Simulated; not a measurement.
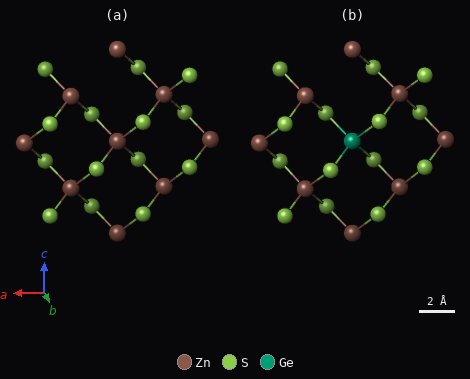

Left: perfect ZnS. Right: the same region with one point defect, after relaxing the atoms in a supercell of 64 sites. The picture is a ball-and-stick view of the atoms within 6.0 Å of one point, in a slice 4.2 Å thick across the line of sight, seen from a free direction.

Theory: DFT, PBEsol, PAW, plane waves. (plane-wave cutoff 420 eV; k-point mesh 1 × 1 × 1; mesh shifted by (0.25, 0.25, 0.25); collinear spin) Fermi-Dirac smearing of 0.01 eV. A uniform background neutralises the charged cell. The axes drawn are those of the host's conventional cell.

Question: What kind of defect was made?

Answer: A zinc atom is replaced by germanium.

The charge state of the cell is +1.

Question: How does the lattice respond?

Answer: In the host the Zn atom has 4 S at 2.32 Å; the Ge atom ends with 4 S at 2.40 to 2.41 Å. Of the host's atoms, a sulfur atom moves furthest from its site, by 0.10 Å. The cell's net moment is 1.00 μB.

Limits of the set-up: the cell is charged, on a uniform background, and energies carry no finite-size correction.

Timing: the PBEsol relaxation behind this (64 atoms in its input) took 7.6 s on one NVIDIA GB300 GPU, with 8 threads of Arm Neoverse V2. Command: `dft run in.yaml --threads 8 --pin off --max-ram 118750MiB --runs-dir r --events-out ev --progress --plain --backend cuda --devices 0,`. The machine was shared with other jobs. The program was a development build.
